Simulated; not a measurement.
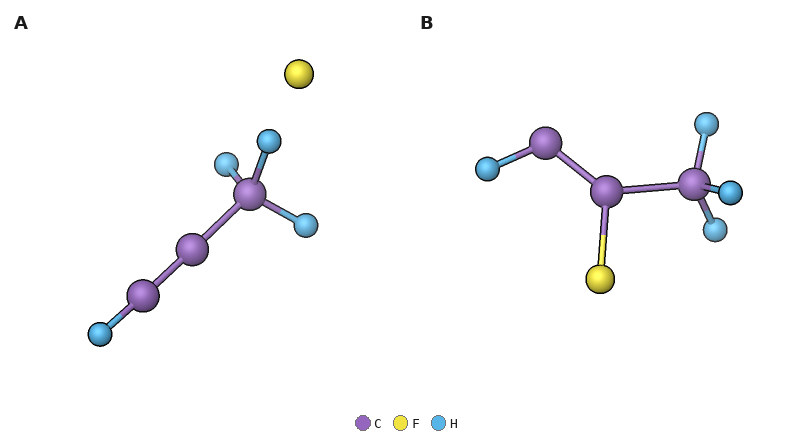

2 stationary structures of one formula. State: charge −1, singlet. Geometries: PBE-D4/def2-SVPD. Electronic energies: PBE-D4/def2-SVPD, without zero-point energy. No frequency run is at hand to confirm each as a minimum. Each is one conformer, not always the lowest.

**Which structure is the most stable?**

A is lowest (Cs); B lies 13.4 kcal/mol above it (Cs).

Time and hardware: of two timed runs behind this (inputs of 8 atoms), the shorter needed 24 s of wall time and the longer 57 s, on 2 threads of Arm Neoverse V2. The hosts were shared, so the times are rough. The program was a development build.
